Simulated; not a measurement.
# CH$_{5}$GaO$_{2}$: molecular dynamics (part 2 of 2)

The same run, continued: CH$_{5}$GaO$_{2}$, SMILES O[CH](O)[GaH2]; RKS revPBE-d3bj/6-31G*. The geometry comes from this level: PBE0-D4/def2-TZVP.

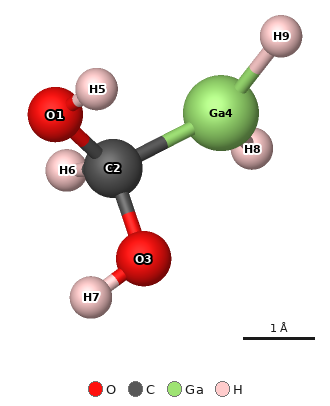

The geometry at step 20 of the log (ball-and-stick view, seen at an oblique angle; atoms are numbered from 1 in the order of the input).

Trajectory as extended XYZ, continued
```
9
Properties=species:S:1:pos:R:3:forces:R:3 step=10 time_fs=5.0 energy=-57576.29103 temperature=731.8
O    -0.1176    1.6311   -0.2058   -0.8119   0.3762  -0.8163
C     0.4115    0.3378    0.0036    0.1825   0.7992   2.7672
O     1.0051   -0.2950   -1.0411    1.6754  -0.1254  -2.6005
Ga   -0.7903   -1.0132    0.7454   -1.3512  -0.1345  -0.5823
H    -0.9393    1.5305   -0.7624    0.5861   0.0538   0.3050
H     1.1141    0.5063    0.8656    0.1895   0.2231  -0.4293
H     1.7642    0.2622   -1.4245   -0.8467  -0.5613   0.5703
H    -0.2803   -2.0783    1.7122    0.2301  -0.5756   0.6201
H    -2.3170   -0.9704    0.2141    0.1463  -0.0556   0.1657
9
Properties=species:S:1:pos:R:3:forces:R:3 step=11 time_fs=5.5 energy=-57576.26472 temperature=702.9
O    -0.1190    1.6341   -0.2044   -0.3935   0.3379  -0.5792
C     0.4049    0.3358   -0.0002    0.3423   0.9229   2.9846
O     1.0051   -0.3001   -1.0373    1.8791   0.0455  -2.7292
Ga   -0.7891   -1.0122    0.7444   -1.4183  -0.3113  -0.4695
H    -0.9330    1.5392   -0.7526    0.1862   0.0174   0.0294
H     1.1046    0.5001    0.8762    0.0846   0.2050  -0.5980
H     1.7726    0.2601   -1.4215   -1.0396  -0.7019   0.6677
H    -0.2621   -2.0900    1.7052    0.1752  -0.4517   0.5050
H    -2.3249   -0.9666    0.2270    0.1842  -0.0640   0.1892
9
Properties=species:S:1:pos:R:3:forces:R:3 step=12 time_fs=6.0 energy=-57576.23668 temperature=672.1
O    -0.1204    1.6371   -0.2030    0.0815   0.3010  -0.3062
C     0.3982    0.3340   -0.0034    0.4864   1.0298   3.1400
O     1.0054   -0.3051   -1.0339    1.9781   0.1632  -2.7842
Ga   -0.7879   -1.0113    0.7434   -1.4699  -0.5026  -0.3406
H    -0.9263    1.5479   -0.7427   -0.2688  -0.0225  -0.2790
H     1.0954    0.4944    0.8853    0.0043   0.1923  -0.7346
H     1.7786    0.2562   -1.4169   -1.1394  -0.7756   0.7154
H    -0.2434   -2.1029    1.6994    0.1101  -0.3130   0.3796
H    -2.3323   -0.9629    0.2403    0.2178  -0.0727   0.2096
9
Properties=species:S:1:pos:R:3:forces:R:3 step=13 time_fs=6.5 energy=-57576.20930 temperature=642.2
O    -0.1218    1.6401   -0.2017    0.5611   0.2617  -0.0316
C     0.3917    0.3324   -0.0059    0.6118   1.1180   3.2299
O     1.0061   -0.3102   -1.0310    1.9738   0.2285  -2.7686
Ga   -0.7868   -1.0104    0.7424   -1.5090  -0.7009  -0.2029
H    -0.9201    1.5565   -0.7334   -0.7269  -0.0603  -0.5853
H     1.0862    0.4891    0.8926   -0.0485   0.1858  -0.8346
H     1.7817    0.2505   -1.4106   -1.1473  -0.7841   0.7153
H    -0.2245   -2.1164    1.6946    0.0385  -0.1673   0.2513
H    -2.3392   -0.9594    0.2541    0.2465  -0.0814   0.2264
9
Properties=species:S:1:pos:R:3:forces:R:3 step=14 time_fs=7.0 energy=-57576.18623 temperature=617.0
O    -0.1232    1.6432   -0.2005    0.9745   0.2156   0.1989
C     0.3853    0.3310   -0.0078    0.7177   1.1870   3.2532
O     1.0070   -0.3152   -1.0285    1.8655   0.2404  -2.6848
Ga   -0.7857   -1.0095    0.7414   -1.5382  -0.8994  -0.0626
H    -0.9158    1.5650   -0.7256   -1.1176  -0.0897  -0.8432
H     1.0768    0.4843    0.8980   -0.0730   0.1855  -0.8954
H     1.7822    0.2429   -1.4025   -1.0624  -0.7277   0.6685
H    -0.2055   -2.1304    1.6903   -0.0362  -0.0217   0.1260
H    -2.3455   -0.9561    0.2685    0.2698  -0.0901   0.2394
9
Properties=species:S:1:pos:R:3:forces:R:3 step=15 time_fs=7.5 energy=-57576.17111 temperature=600.5
O    -0.1244    1.6464   -0.1991    1.2458   0.1591   0.3374
C     0.3791    0.3299   -0.0090    0.8041   1.2366   3.2101
O     1.0082   -0.3202   -1.0264    1.6506   0.1963  -2.5349
Ga   -0.7847   -1.0086    0.7404   -1.5599  -1.0928   0.0754
H    -0.9141    1.5733   -0.7198   -1.3658  -0.1053  -1.0045
H     1.0673    0.4800    0.9012   -0.0690   0.1913  -0.9160
H     1.7801    0.2336   -1.3929   -0.8822  -0.6050   0.5755
H    -0.1865   -2.1444    1.6863   -0.1110   0.1183   0.0086
H    -2.3512   -0.9530    0.2834    0.2874  -0.0985   0.2483
9
Properties=species:S:1:pos:R:3:forces:R:3 step=16 time_fs=8.0 energy=-57576.16515 temperature=593.8
O    -0.1254    1.6495   -0.1978    1.3197   0.0912   0.3499
C     0.3730    0.3290   -0.0096    0.8718   1.2679   3.1018
O     1.0096   -0.3252   -1.0246    1.3265   0.0933  -2.3216
Ga   -0.7837   -1.0078    0.7394   -1.5762  -1.2772   0.2076
H    -0.9157    1.5814   -0.7163   -1.4166  -0.1052  -1.0351
H     1.0576    0.4761    0.9022   -0.0369   0.2030  -0.8957
H     1.7759    0.2228   -1.3819   -0.6043  -0.4150   0.4376
H    -0.1678   -2.1582    1.6824   -0.1833   0.2484  -0.0977
H    -2.3562   -0.9501    0.2990    0.2992  -0.1064   0.2532
9
Properties=species:S:1:pos:R:3:forces:R:3 step=17 time_fs=8.5 energy=-57576.16507 temperature=593.3
O    -0.1262    1.6527   -0.1964    1.1830   0.0147   0.2304
C     0.3670    0.3283   -0.0095    0.9215   1.2825   2.9300
O     1.0113   -0.3301   -1.0233    0.8973  -0.0671  -2.0514
Ga   -0.7828   -1.0070    0.7384   -1.5884  -1.4501   0.3317
H    -0.9206    1.5892   -0.7154   -1.2574  -0.0916  -0.9288
H     1.0478    0.4727    0.9011    0.0225   0.2201  -0.8347
H     1.7703    0.2110   -1.3698   -0.2324  -0.1606   0.2597
H    -0.1496   -2.1713    1.6782   -0.2510   0.3658  -0.1912
H    -2.3604   -0.9475    0.3151    0.3050  -0.1136   0.2542
9
Properties=species:S:1:pos:R:3:forces:R:3 step=18 time_fs=9.0 energy=-57576.16381 temperature=591.5
O    -0.1269    1.6559   -0.1949    0.8707  -0.0653   0.0035
C     0.3613    0.3279   -0.0089    0.9540   1.2833   2.6980
O     1.0131   -0.3351   -1.0222    0.3809  -0.2738  -1.7380
Ga   -0.7819   -1.0063    0.7375   -1.5975  -1.6099   0.4464
H    -0.9286    1.5967   -0.7167   -0.9238  -0.0703  -0.7104
H     1.0381    0.4698    0.8980    0.1079   0.2420  -0.7333
H     1.7640    0.1988   -1.3572    0.2155   0.1451   0.0533
H    -0.1320   -2.1836    1.6736   -0.3128   0.4687  -0.2708
H    -2.3640   -0.9451    0.3319    0.3051  -0.1199   0.2513
9
Properties=species:S:1:pos:R:3:forces:R:3 step=19 time_fs=9.5 energy=-57576.15434 temperature=581.0
O    -0.1274    1.6590   -0.1935    0.4508  -0.1426  -0.2861
C     0.3558    0.3278   -0.0077    0.9703   1.2736   2.4109
O     1.0149   -0.3401   -1.0214   -0.1811  -0.5003  -1.4053
Ga   -0.7811   -1.0056    0.7365   -1.6039  -1.7555   0.5512
H    -0.9388    1.6042   -0.7196   -0.4839  -0.0481  -0.4250
H     1.0287    0.4675    0.8931    0.2170   0.2679  -0.5938
H     1.7584    0.1870   -1.3443    0.6989   0.4736  -0.1603
H    -0.1151   -2.1947    1.6683   -0.3677   0.5565  -0.3365
H    -2.3668   -0.9431    0.3493    0.2996  -0.1253   0.2449
9
Properties=species:S:1:pos:R:3:forces:R:3 step=20 time_fs=10.0 energy=-57576.13418 temperature=559.1
O    -0.1278    1.6622   -0.1921   -0.0015  -0.2127  -0.5900
C     0.3504    0.3279   -0.0061    0.9722   1.2572   2.0770
O     1.0167   -0.3452   -1.0208   -0.7205  -0.7018  -1.0873
Ga   -0.7803   -1.0050    0.7355   -1.6076  -1.8865   0.6460
H    -0.9501    1.6114   -0.7236   -0.0130  -0.0304  -0.1217
H     1.0197    0.4658    0.8868    0.3461   0.2967  -0.4204
H     1.7543    0.1763   -1.3319    1.1509   0.7782  -0.3504
H    -0.0990   -2.2045    1.6622   -0.4151   0.6289  -0.3888
H    -2.3689   -0.9413    0.3672    0.2886  -0.1296   0.2354
9
Properties=species:S:1:pos:R:3:forces:R:3 step=21 time_fs=10.5 energy=-57576.10726 temperature=530.1
O    -0.1282    1.6653   -0.1907   -0.4235  -0.2732  -0.8689
C     0.3452    0.3283   -0.0040    0.9630   1.2376   1.7083
O     1.0185   -0.3504   -1.0203   -1.1513  -0.8221  -0.8219
Ga   -0.7796   -1.0045    0.7346   -1.6084  -2.0023   0.7311
H    -0.9615    1.6187   -0.7279    0.4264  -0.0202   0.1598
H     1.0116    0.4648    0.8795    0.4890   0.3268  -0.2210
H     1.7531    0.1675   -1.3203    1.4873   1.0004  -0.4825
H    -0.0840   -2.2129    1.6552   -0.4547   0.6859  -0.4281
H    -2.3703   -0.9399    0.3857    0.2723  -0.1328   0.2231
9
Properties=species:S:1:pos:R:3:forces:R:3 step=22 time_fs=11.0 energy=-57576.08158 temperature=502.4
O    -0.1287    1.6684   -0.1896   -0.7737  -0.3235  -1.0974
C     0.3403    0.3290   -0.0016    0.9487   1.2181   1.3210
O     1.0200   -0.3557   -1.0200   -1.3945  -0.8100  -0.6390
Ga   -0.7790   -1.0040    0.7337   -1.6061  -2.1024   0.8068
H    -0.9719    1.6258   -0.7318    0.7930  -0.0184   0.3933
H     1.0046    0.4646    0.8717    0.6366   0.3560  -0.0078
H     1.7554    0.1611   -1.3099    1.6314   1.0875  -0.5301
H    -0.0701   -2.2195    1.6471   -0.4864   0.7278  -0.4554
H    -2.3710   -0.9388    0.4048    0.2510  -0.1351   0.2086
9
Properties=species:S:1:pos:R:3:forces:R:3 step=23 time_fs=11.5 energy=-57576.06423 temperature=483.5
O    -0.1293    1.6714   -0.1885   -1.0297  -0.3642  -1.2629
C     0.3355    0.3298    0.0011    0.9387   1.2014   0.9355
O     1.0213   -0.3611   -1.0198   -1.4096  -0.6412  -0.5481
Ga   -0.7784   -1.0036    0.7328   -1.6002  -2.1862   0.8734
H    -0.9803    1.6330   -0.7348    1.0644  -0.0244   0.5654
H     0.9992    0.4653    0.8638    0.7766   0.3817   0.2024
H     1.7616    0.1572   -1.3007    1.5448   1.0145  -0.4866
H    -0.0573   -2.2245    1.6380   -0.5099   0.7548  -0.4713
H    -2.3712   -0.9380    0.4243    0.2249  -0.1363   0.1922
9
Properties=species:S:1:pos:R:3:forces:R:3 step=24 time_fs=12.0 energy=-57576.05759 temperature=476.2
O    -0.1301    1.6743   -0.1877   -1.1817  -0.3966  -1.3605
C     0.3309    0.3310    0.0040    0.9447   1.1899   0.5746
O     1.0224   -0.3666   -1.0197   -1.2127  -0.3299  -0.5344
Ga   -0.7779   -1.0033    0.7320   -1.5907  -2.2530   0.9310
H    -0.9863    1.6400   -0.7364    1.2314  -0.0368   0.6706
H     0.9956    0.4669    0.8564    0.8939   0.4004   0.3898
H     1.7715    0.1558   -1.2927    1.2456   0.7954  -0.3690
H    -0.0457   -2.2276    1.6277   -0.5251   0.7671  -0.4764
H    -2.3708   -0.9375    0.4443    0.1946  -0.1365   0.1743
9
Properties=species:S:1:pos:R:3:forces:R:3 step=25 time_fs=12.5 energy=-57576.05942 temperature=478.1
O    -0.1311    1.6772   -0.1871   -1.2263  -0.4221  -1.3894
C     0.3265    0.3323    0.0070    0.9800   1.1858   0.2608
O     1.0234   -0.3722   -1.0196   -0.8675   0.0772  -0.5669
Ga   -0.7774   -1.0030    0.7312   -1.5778  -2.3019   0.9797
H    -0.9892    1.6470   -0.7364    1.2907  -0.0542   0.7074
H     0.9942    0.4695    0.8500    0.9728   0.4088   0.5340
H     1.7843    0.1563   -1.2856    0.7994   0.4772  -0.2098
H    -0.0354   -2.2289    1.6163   -0.5318   0.7648  -0.4713
H    -2.3699   -0.9373    0.4648    0.1605  -0.1356   0.1554
9
Properties=species:S:1:pos:R:3:forces:R:3 step=26 time_fs=13.0 energy=-57576.06551 temperature=484.8
O    -0.1322    1.6801   -0.1867   -1.1620  -0.4420  -1.3500
C     0.3223    0.3339    0.0100    1.0556   1.1907   0.0128
O     1.0242   -0.3778   -1.0197   -0.4571   0.5213  -0.6116
Ga   -0.7770   -1.0028    0.7304   -1.5622  -2.3319   1.0192
H    -0.9891    1.6539   -0.7347    1.2414  -0.0751   0.6754
H     0.9951    0.4730    0.8448    0.9994   0.4039   0.6185
H     1.7991    0.1580   -1.2790    0.2909   0.1194  -0.0437
H    -0.0264   -2.2284    1.6037   -0.5295   0.7475  -0.4563
H    -2.3687   -0.9375    0.4856    0.1234  -0.1336   0.1358
9
Properties=species:S:1:pos:R:3:forces:R:3 step=27 time_fs=13.5 energy=-57576.07223 temperature=492.3
O    -0.1335    1.6829   -0.1864   -0.9881  -0.4579  -1.2426
C     0.3183    0.3357    0.0130    1.1780   1.2054  -0.1586
O     1.0249   -0.3833   -1.0198   -0.0553   0.9505  -0.6430
Ga   -0.7766   -1.0028    0.7297   -1.5450  -2.3419   1.0489
H    -0.9860    1.6606   -0.7314    1.0829  -0.0982   0.5748
H     0.9984    0.4775    0.8411    0.9654   0.3838   0.6339
H     1.8146    0.1599   -1.2724   -0.2044  -0.2260   0.1026
H    -0.0186   -2.2260    1.5901   -0.5177   0.7149  -0.4316
H    -2.3671   -0.9380    0.5067    0.0842  -0.1305   0.1157
9
Properties=species:S:1:pos:R:3:forces:R:3 step=28 time_fs=14.0 energy=-57576.07725 temperature=498.0
O    -0.1350    1.6856   -0.1864   -0.7058  -0.4709  -1.0687
C     0.3146    0.3378    0.0161    1.3462   1.2293  -0.2525
O     1.0256   -0.3886   -1.0200    0.2876   1.3297  -0.6473
Ga   -0.7763   -1.0027    0.7290   -1.5275  -2.3307   1.0682
H    -0.9803    1.6670   -0.7267    0.8170  -0.1222   0.4066
H     1.0040    0.4829    0.8390    0.8696   0.3485   0.5809
H     1.8296    0.1613   -1.2657   -0.6350  -0.5239   0.2145
H    -0.0121   -2.2220    1.5754   -0.4960   0.6665  -0.3972
H    -2.3654   -0.9388    0.5282    0.0439  -0.1263   0.0955
9
Properties=species:S:1:pos:R:3:forces:R:3 step=29 time_fs=14.5 energy=-57576.07909 temperature=500.2
O    -0.1365    1.6882   -0.1865   -0.3230  -0.4821  -0.8336
C     0.3111    0.3401    0.0190    1.5516   1.2603  -0.2774
O     1.0264   -0.3938   -1.0203    0.5446   1.6402  -0.6203
Ga   -0.7760   -1.0028    0.7283   -1.5115  -2.2970   1.0761
H    -0.9727    1.6732   -0.7211    0.4515  -0.1458   0.1762
H     1.0116    0.4891    0.8382    0.7194   0.2996   0.4698
H     1.8431    0.1614   -1.2584   -0.9727  -0.7558   0.2873
H    -0.0067   -2.2164    1.5598   -0.4634   0.6016  -0.3533
H    -2.3636   -0.9399    0.5498    0.0036  -0.1210   0.0752
9
Properties=species:S:1:pos:R:3:forces:R:3 step=30 time_fs=15.0 energy=-57576.07683 temperature=497.9
O    -0.1382    1.6908   -0.1868    0.1394  -0.4921  -0.5504
C     0.3079    0.3427    0.0219    1.7792   1.2946  -0.2495
O     1.0272   -0.3987   -1.0207    0.7053   1.8745  -0.5640
Ga   -0.7758   -1.0030    0.7277   -1.4990  -2.2396   1.0718
H    -0.9640    1.6790   -0.7150    0.0076  -0.1678  -0.1033
H     1.0210    0.4961    0.8385    0.5285   0.2405   0.3177
H     1.8543    0.1598   -1.2504   -1.2061  -0.9150   0.3222
H    -0.0025   -2.2093    1.5433   -0.4195   0.5197  -0.2996
H    -2.3617   -0.9413    0.5717   -0.0354  -0.1147   0.0550
```

The run was set up as follows.

Input
```yaml
crystal:
  periodic: [false, false, false]
  atoms:
    - {symbol: O, position_ang: [-0.113568, 1.605835, -0.227659]}
    - {symbol: C, position_ang: [0.476100, 0.362095, 0.061538]}
    - {symbol: O, position_ang: [1.008881, -0.251372, -1.093194]}
    - {symbol: Ga, position_ang: [-0.804554, -1.022372, 0.753813]}
    - {symbol: H, position_ang: [-0.881698, 1.452882, -0.787486]}
    - {symbol: H, position_ang: [1.274333, 0.604188, 0.771425]}
    - {symbol: H, position_ang: [1.705107, 0.312189, -1.451890]}
    - {symbol: H, position_ang: [-0.428501, -2.050044, 1.877369]}
    - {symbol: H, position_ang: [-2.236110, -1.013401, 0.096086]}
basis:
  gaussian: {orbitals: "6-31G*"}
hamiltonian: {xc: {name: revPBE}, dispersion: d3bj}
md: {timestep: 0.5 fs, n_steps: 30, ensemble: nvt_nose_hoover, temperature: 1000, initial_velocities: maxwell_boltzmann, seed: 738}
```

Launch command:
```bash
dft run in.yaml --threads 4 --pin off --events-out ev --progress --plain --max-ram 10444MiB
```

Summary

| quantity | value |
| --- | --- |
| outcome | finished |
| mean temperature over the second half | 529 K |
| trajectory | 30 steps, 15 fs |
| ensemble | nvt_nose_hoover |
| temperature in the input | 1000 K |
| time step | 0.5 fs |
| potential energy (last step) | −57576.0769 eV |
| mean-field energy (last step) | −57575.7276 eV |
| dispersion energy (last step) | −0.3493 eV |
| SCF solution under orbital rotations (last step) | stable |
| largest force (length of the vector) (last step) | 2.900 eV/Å |
| dipole moment (last step) | 1.13 D |
| hardware | 4 threads of Arm Neoverse V2, 23 GiB of memory available, shared host |
| wall time | 25 s (CPU time 91 s) |
| peak memory | 0.14 GiB |

Remarks

So short a trajectory is not equilibrated. The mean temperature stays far from the 1000 K of the thermostat over the second half: the run isn't equilibrated.
